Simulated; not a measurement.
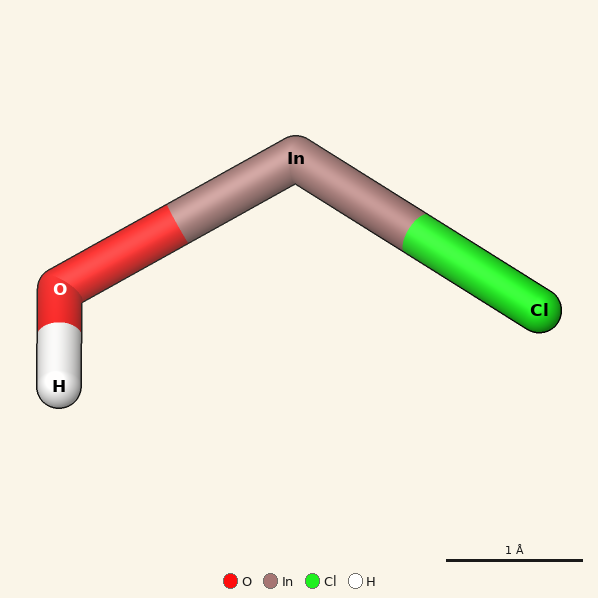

Starting geometry of the run.

Input:

```yaml
crystal:
  periodic: [false, false, false]
  atoms:
    - {symbol: O, position_ang: [-0.978985, 0.722722, -0.669195]}
    - {symbol: In, position_ang: [0.911993, 0.640349, -0.024666]}
    - {symbol: Cl, position_ang: [1.765783, -1.505979, 0.491742]}
    - {symbol: H, position_ang: [-1.440293, -0.090717, -0.435499]}
basis:
  gaussian: {orbitals: def2-TZVP}
magnetization: {spin_polarized: true, initial_magnetization: 1}
hamiltonian: {xc: pbe0, dispersion: d4}
relax: {f_tol: 0.005, max_steps: 200, constraints: [{sites: [3, 0, 1, 2]}]}
```

Result:

```
Error: invalid value for `relax.constraints`: every degree of freedom is frozen — there is nothing to relax (a `cell:` block would make this a fixed-fractional-coordinate cell relaxation)
```

The program refused the input.

Run time: the run behind this (4 atoms in its input) lasted 0.05 s of wall time on 4 threads (processor not recorded). The program was a development build.
